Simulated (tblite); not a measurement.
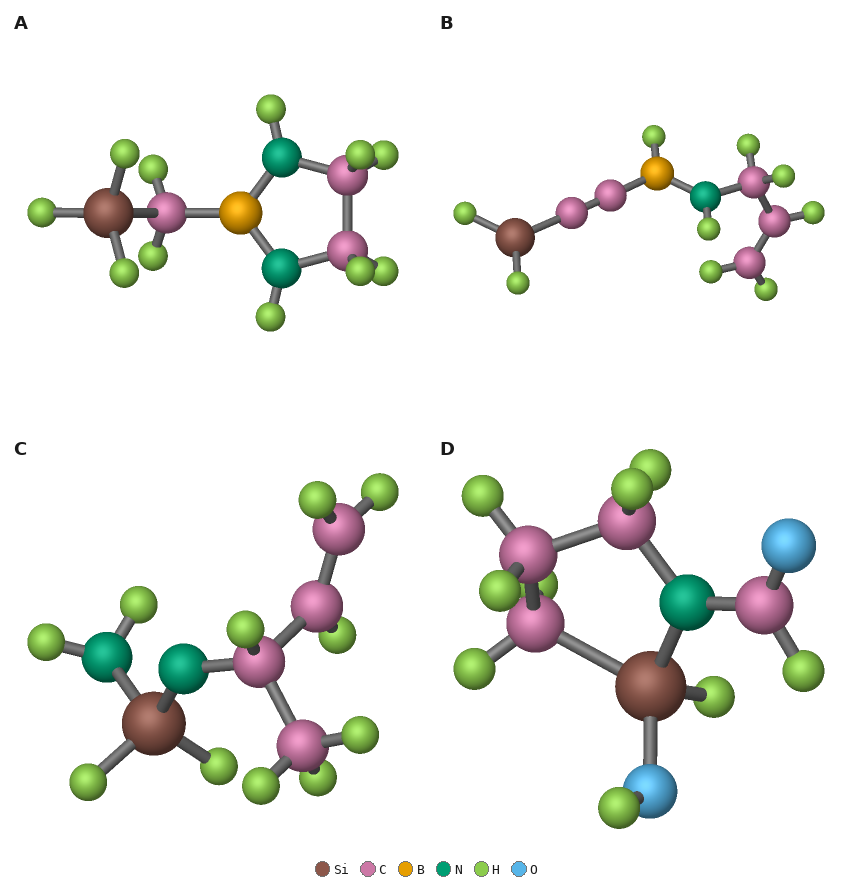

Simulated data, not a measurement (program: tblite).

```xyz
17
charge 0, multiplicity 2
C    -2.4394    1.1950   -0.7126
C    -2.7646   -0.0737   -0.5525
C    -1.8377   -1.1486   -0.0507
N    -0.5677   -0.6609    0.4145
B     0.6826   -0.8681   -0.1677
C     1.8962   -0.2338    0.4411
C     2.9041    0.2780    0.9250
Si    4.3786    1.0085    1.6183
H    -3.1442    1.9206   -1.0808
H    -1.4487    1.5575   -0.4918
H    -3.7613   -0.4239   -0.7895
H    -2.3523   -1.6964    0.7546
H    -1.6591   -1.8598   -0.8645
H    -0.6571   -0.0657    1.2256
H     0.7712   -1.5461   -1.1237
H     4.3082    1.8447    2.8014
H     5.6843    0.7848    1.0300
```

### Which picture belongs to the input above?

B. The file holds C5H9BNSi, `C=CCNBC#C[SiH2]`.

Time and hardware: 4 timed runs behind this (inputs of 17 to 18 atoms) took 0.79 to 2.4 s of wall time each, on one thread of AMD EPYC or Intel Xeon at 2.7 GHz. The hosts were shared with other jobs.
